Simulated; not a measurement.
# CO on Ca(100): the work function

The potential energy of an electron, averaged over planes parallel to the surface, for a clean slab of Ca(100) and one with CO on its upper face (LDA). Zero is each slab's Fermi level.

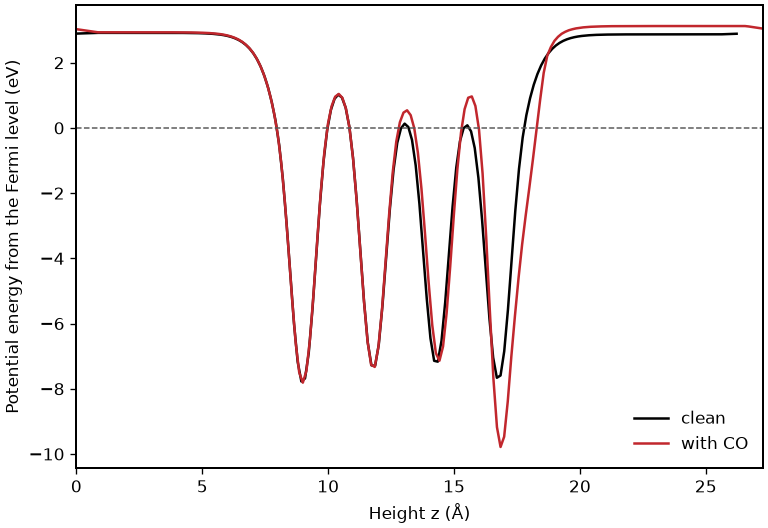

The layer holds 0.5 CO for each atom of the metal's top layer. CO raises the work function of the covered face from 2.87 to 3.12 eV; the bare lower face of the same slab stays at 2.93 eV. A rise means that the layer carries a dipole with its negative end outwards. The slopes at the cell's edges are the counter-step of the dipole correction.

Values given without a source come from calculations.

What the underlying runs cost (LDA, cutoff 420 eV), all on 4 threads of Arm Neoverse V2, shared host:

| run | formula | atoms | k-mesh | wall time |
| --- | --- | --- | --- | --- |
| relaxation of atoms | Ca | 4 | 8×8×1 | 16 s |
| relaxation of atoms and DOS | Ca8CO | 20 | 4×4×1 | 3.7 min |
